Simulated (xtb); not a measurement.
# Geometry relaxation of C2F2OS (part 1 of 3)

C2F2OS, SMILES O=C1SC1(F)F, computed with GFN1-xTB (xtb 6.7.1).

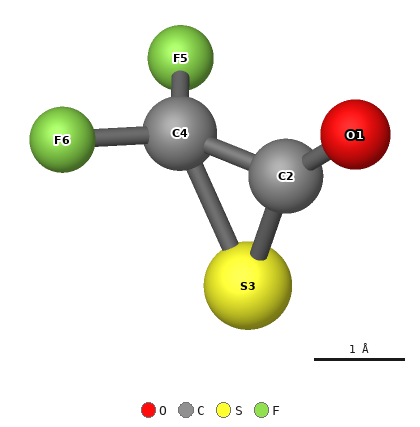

The input geometry (ball-and-stick view, seen at a tilt; atoms are numbered from 1 in the order of the input). Bond lengths as drawn: C–C 1.48 Å, C–F 1.37 to 1.41 Å, C–O 1.23 Å and C–S 1.70 to 1.89 Å.

Input file (geom.xyz)
```
6

O      0.99810800    -1.56600300     0.84478800
C      0.18287100    -0.88748100     0.22522400
S     -1.13922900    -0.77444100    -0.83244600
C      0.00333900     0.54269500    -0.09515900
F      0.69433200     1.24933200    -1.04059600
F     -0.65657800     1.43579200     0.77262200
```

Run on 1 thread of Intel Xeon (Sapphire Rapids), 192 GiB of memory available, shared host.

Launched with:
```bash
xtb geom.xyz -o vtight --pop --uhf 0 --gfn1 | tee xtb.out
```

What the program printed
```
* xtb version 6.7.1
   ID    Z sym.   atoms
    1    8 O      1
    2    6 C      2, 4
    3   16 S      3
    4    9 F      5, 6

           -------------------------------------------------
          |                Calculation Setup                |
           -------------------------------------------------

          program call               : xtb geom.xyz -o vtight --pop --uhf 0 --gfn1
          coordinate file            : geom.xyz
          omp threads                :                     1

########################################################################
[WARNING] Please study the warnings concerning your input carefully
-1- prog_main_parseArguments: The use of '--gfn1' is discouraged, please use '--gfn 1' next time
########################################################################

           -------------------------------------------------
          |                 G F N 1 - x T B                 |
           -------------------------------------------------

      * Hamiltonian:
        H0-scaling (s, p, d)           1.850000    2.250000    2.000000
        zeta-weighting                 0.000000
      * Dispersion:
        s8                             2.400000
        a1                             0.630000
        a2                             5.000000
        s9                             0.000000
      * Repulsion:
        kExp                           1.500000
        rExp                           1.000000
      * Coulomb:
        alpha                          2.000000
        third order                    atomic
        anisotropic                    false
      * Halogen bond correction:
        rad-scale                      1.300000
        damping                        0.440000

          ...................................................
          :                      SETUP                      :
          :.................................................:
          :  # basis functions                  30          :
          :  # atomic orbitals                  29          :
          :  # shells                           13          :
          :  # electrons                        34          :
          :  # halogen bonds                     0          :
          :  max. iterations                   250          :
          :  Hamiltonian                  GFN1-xTB          :
          :  restarted?                      false          :
          :  GBSA solvation                  false          :
          :  PC potential                    false          :
          :  electronic temp.          300.0000000     K    :
          :  accuracy                    1.0000000          :
          :  -> integral cutoff          0.2500000E+02      :
          :  -> integral neglect         0.1000000E-07      :
          :  -> SCF convergence          0.1000000E-05 Eh   :
          :  -> wf. convergence          0.2000000E-04 e    :
          :  Broyden damping             0.4000000          :
          :  net charge                          0          :
          :  unpaired electrons                  0          :
          ...................................................

 iter      E             dE          RMSdq      gap      omega  full diag
   1    -22.7209203 -0.227209E+02  0.786E+00    4.02       0.0  T
   2    -22.8146134 -0.936930E-01  0.622E+00    3.45       1.0  T
   3    -22.9068272 -0.922138E-01  0.313E+00    3.71       1.0  T
   4    -22.9048492  0.197797E-02  0.155E+00    3.73       1.0  T
   5    -22.9198638 -0.150146E-01  0.511E-02    3.69       1.0  T
   6    -22.9198841 -0.202709E-04  0.188E-02    3.70       2.2  T
   7    -22.9198850 -0.960326E-06  0.882E-03    3.70       4.6  T
   8    -22.9198852 -0.205798E-06  0.272E-03    3.70      15.0  T
   9    -22.9198853 -0.632751E-07  0.225E-04    3.70     181.7  T
  10    -22.9198853 -0.405215E-09  0.178E-05    3.70    2290.3  T
  11    -22.9198853 -0.264677E-11  0.457E-06    3.70    8942.1  T

   *** convergence criteria satisfied after 11 iterations ***

         #    Occupation            Energy/Eh            Energy/eV
      -------------------------------------------------------------
         1        2.0000           -0.9643925             -26.2425
       ...           ...                  ...                  ...
        11        2.0000           -0.6266999             -17.0534
        12        2.0000           -0.6004980             -16.3404
        13        2.0000           -0.5980051             -16.2725
        14        2.0000           -0.5880347             -16.0012
        15        2.0000           -0.5351884             -14.5632
        16        2.0000           -0.5124054             -13.9433
        17        2.0000           -0.4932447             -13.4219 (HOMO)
        18                         -0.3571897              -9.7196 (LUMO)
        19                         -0.3153101              -8.5800
        20                         -0.2344715              -6.3803
        21                         -0.1766078              -4.8057
        22                         -0.1398113              -3.8045
       ...                                ...                  ...
        29                          0.6961122              18.9422
      -------------------------------------------------------------
                  HL-Gap            0.1360550 Eh            3.7022 eV
             Fermi-level           -0.4252172 Eh          -11.5707 eV

 SCC (total)                   0 d,  0 h,  0 min,  0.007 sec
 SCC setup                      ...        0 min,  0.000 sec (  1.215%)
 Dispersion                     ...        0 min,  0.000 sec (  0.478%)
 classical contributions        ...        0 min,  0.000 sec (  0.196%)
 integral evaluation            ...        0 min,  0.002 sec ( 23.476%)
 iterations                     ...        0 min,  0.002 sec ( 31.216%)
 molecular gradient             ...        0 min,  0.003 sec ( 41.089%)
 printout                       ...        0 min,  0.000 sec (  2.192%)

         :::::::::::::::::::::::::::::::::::::::::::::::::::::
         ::                     SUMMARY                     ::
         :::::::::::::::::::::::::::::::::::::::::::::::::::::
         :: total energy             -22.837079247229 Eh    ::
         :: gradient norm              0.131437970498 Eh/a0 ::
         :: HOMO-LUMO gap              3.702243900888 eV    ::
         ::.................................................::
         :: SCC energy               -22.919885305472 Eh    ::
         :: -> electrostatic           0.087450509923 Eh    ::
         :: repulsion energy           0.084610974676 Eh    ::
         :: dispersion energy         -0.001804916433 Eh    ::
         :: halogen bond corr.         0.000000000000 Eh    ::
         :: add. restraining           0.000000000000 Eh    ::
         :: total charge              -0.000000000000 e     ::
         :::::::::::::::::::::::::::::::::::::::::::::::::::::

      -----------------------------------------------------------
     |                   =====================                   |
     |                        A N C O P T                        |
     |                   =====================                   |
     |               Approximate Normal Coordinate               |
     |                Rational Function Optimizer                |
      -----------------------------------------------------------
      -----------------------------------------------------------
     |                   =====================                   |
     |                        A N C O P T                        |
     |                   =====================                   |
     |               Approximate Normal Coordinate               |
     |                Rational Function Optimizer                |
      -----------------------------------------------------------

          ...................................................
          :                      SETUP                      :
          :.................................................:
          :   optimization level         verytight          :
          :   max. optcycles                   200          :
          :   ANC micro-cycles                  20          :
          :   degrees of freedom                12          :
          :.................................................:
          :   RF solver                   davidson          :
          :   write xtbopt.log                true          :
          :   linear?                        false          :
          :   energy convergence         0.1000000E-06 Eh   :
          :   grad. convergence          0.2000000E-03 Eh/α :
          :   maxmium RF displ.          1.0000000          :
          :   Hlow (freq-cutoff)         0.1000000E-01      :
          :   Hmax (freq-cutoff)         5.0000000          :
          :   S6 in model hess.         20.0000000          :
          ...................................................

generating ANC from exact Hessian ...
Using Lindh-Hessian (1995)
 Shifting diagonal of input Hessian by    0.0000000000000000
 Lowest  eigenvalues of input Hessian
    0.000000    0.000000    0.000000    0.000000    0.000000    0.000000
    0.040170    0.061195    0.069055    0.140646    0.224896    0.314029
    0.483031    0.613222    1.059004    1.451164    1.567943    2.410986
 Highest eigenvalues
    0.483031    0.613222    1.059004    1.451164    1.567943    2.410986

........................................................................
.............................. CYCLE    1 ..............................
........................................................................

 iter      E             dE          RMSdq      gap      omega  full diag
   1    -22.9198853 -0.229199E+02  0.460E-07    3.70       0.0  T
   2    -22.9198853 -0.355271E-14  0.321E-07    3.70  100000.0  T
   3    -22.9198853 -0.106581E-13  0.103E-07    3.70  100000.0  T
     SCC iter.                  ...        0 min,  0.001 sec
     gradient                   ...        0 min,  0.002 sec
 * total energy  :   -22.8370792 Eh     change       -0.9237056E-13 Eh
   gradient norm :     0.1314379 Eh/α   predicted     0.0000000E+00 (-100.00%)
   displ. norm   :     0.1608471 α      lambda       -0.1505686E-01
   maximum displ.:     0.1197251 α      in ANC's #8, #3, #12, ...

........................................................................
.............................. CYCLE    2 ..............................
........................................................................

 iter      E             dE          RMSdq      gap      omega  full diag
   1    -22.9459309 -0.229459E+02  0.470E-01    3.88       0.0  T
   2    -22.9463067 -0.375762E-03  0.429E-01    3.87       1.0  T
   3    -22.9476407 -0.133400E-02  0.109E-01    3.88       1.0  T
   4    -22.9476388  0.193154E-05  0.242E-02    3.87       1.7  T
   5    -22.9476415 -0.273563E-05  0.233E-03    3.87      17.5  T
   6    -22.9476415 -0.395740E-07  0.236E-04    3.87     172.8  T
   7    -22.9476416 -0.475850E-09  0.402E-05    3.87    1014.7  T
   8    -22.9476416 -0.133973E-10  0.220E-05    3.87    1855.2  T
     SCC iter.                  ...        0 min,  0.001 sec
     gradient                   ...        0 min,  0.003 sec
 * total energy  :   -22.8473926 Eh     change       -0.1031332E-01 Eh
   gradient norm :     0.0476812 Eh/α   predicted    -0.7723206E-02 ( -25.11%)
   displ. norm   :     0.1159923 α      lambda       -0.4958561E-02
   maximum displ.:     0.1049260 α      in ANC's #8, #7, #1, ...

........................................................................
.............................. CYCLE    3 ..............................
........................................................................

 iter      E             dE          RMSdq      gap      omega  full diag
   1    -22.9586684 -0.229587E+02  0.303E-01    3.86       0.0  T
   2    -22.9589401 -0.271659E-03  0.239E-01    3.90       1.0  T
   3    -22.9593180 -0.377866E-03  0.758E-02    3.89       1.0  T
   4    -22.9593170  0.922836E-06  0.281E-02    3.89       1.5  T
   5    -22.9593199 -0.282591E-05  0.252E-03    3.89      16.2  T
   6    -22.9593199 -0.435155E-07  0.124E-04    3.89     329.7  T
   7    -22.9593199 -0.109385E-09  0.289E-05    3.89    1412.0  T
     SCC iter.                  ...        0 min,  0.001 sec
     gradient                   ...        0 min,  0.003 sec
 * total energy  :   -22.8500598 Eh     change       -0.2667186E-02 Eh
   gradient norm :     0.0262537 Eh/α   predicted    -0.2512638E-02 (  -5.79%)
   displ. norm   :     0.0472446 α      lambda       -0.7733456E-03
   maximum displ.:     0.0222335 α      in ANC's #7, #8, #6, ...

........................................................................
.............................. CYCLE    4 ..............................
........................................................................

 iter      E             dE          RMSdq      gap      omega  full diag
   1    -22.9570640 -0.229571E+02  0.494E-02    3.84       0.0  T
   2    -22.9570773 -0.132459E-04  0.309E-02    3.86       1.3  T
   3    -22.9570819 -0.462208E-05  0.127E-02    3.85       3.2  T
   4    -22.9570818  0.535708E-07  0.724E-03    3.85       5.6  T
   5    -22.9570820 -0.194834E-06  0.968E-04    3.85      42.2  T
   6    -22.9570820 -0.365661E-08  0.612E-05    3.85     667.5  T
   7    -22.9570820 -0.216254E-10  0.415E-06    3.85    9847.1  T
     SCC iter.                  ...        0 min,  0.001 sec
     gradient                   ...        0 min,  0.002 sec
 * total energy  :   -22.8505972 Eh     change       -0.5374341E-03 Eh
   gradient norm :     0.0163338 Eh/α   predicted    -0.3875368E-03 ( -27.89%)
   displ. norm   :     0.0476820 α      lambda       -0.5026623E-03
   maximum displ.:     0.0229772 α      in ANC's #6, #8, #3, ...

........................................................................
.............................. CYCLE    5 ..............................
........................................................................

 iter      E             dE          RMSdq      gap      omega  full diag
   1    -22.9560415 -0.229560E+02  0.420E-02    3.84       0.0  T
   2    -22.9560509 -0.937764E-05  0.182E-02    3.84       2.2  T
   3    -22.9560529 -0.206002E-05  0.107E-02    3.84       3.8  T
   4    -22.9560532 -0.320845E-06  0.479E-03    3.84       8.5  T
   5    -22.9560533 -0.129169E-07  0.175E-03    3.84      23.4  T
   6    -22.9560533 -0.726697E-08  0.771E-05    3.84     529.8  T
   7    -22.9560533 -0.434639E-10  0.859E-06    3.84    4755.0  T
     SCC iter.                  ...        0 min,  0.001 sec
     gradient                   ...        0 min,  0.002 sec
 * total energy  :   -22.8508997 Eh     change       -0.3024883E-03 Eh
   gradient norm :     0.0089621 Eh/α   predicted    -0.2519024E-03 ( -16.72%)
   displ. norm   :     0.0253677 α      lambda       -0.1036656E-03
   maximum displ.:     0.0182812 α      in ANC's #1, #2, #11, ...

........................................................................
.............................. CYCLE    6 ..............................
........................................................................

 iter      E             dE          RMSdq      gap      omega  full diag
   1    -22.9562763 -0.229563E+02  0.329E-02    3.86       0.0  T
   2    -22.9562812 -0.493909E-05  0.243E-02    3.85       1.7  T
   3    -22.9562865 -0.529353E-05  0.528E-03    3.85       7.7  T
   4    -22.9562865 -0.380382E-07  0.277E-03    3.85      14.8  T
   5    -22.9562865 -0.194456E-08  0.865E-04    3.85      47.2  T
   6    -22.9562866 -0.111174E-08  0.531E-06    3.85    7695.2  T
   7    -22.9562866 -0.223821E-12  0.466E-07    3.85   87522.1  T
     SCC iter.                  ...        0 min,  0.001 sec
     gradient                   ...        0 min,  0.003 sec
 * total energy  :   -22.8509640 Eh     change       -0.6428059E-04 Eh
   gradient norm :     0.0043491 Eh/α   predicted    -0.5186646E-04 ( -19.31%)
   displ. norm   :     0.0100257 α      lambda       -0.2303025E-04
   maximum displ.:     0.0044972 α      in ANC's #4, #1, #3, ...

........................................................................
.............................. CYCLE    7 ..............................
........................................................................
```

Time and hardware: the xtb run behind this (6 atoms in its input) took 0.1 s of wall time on one thread of Intel Xeon Platinum 8488C (Sapphire Rapids). The machine was shared with other jobs.
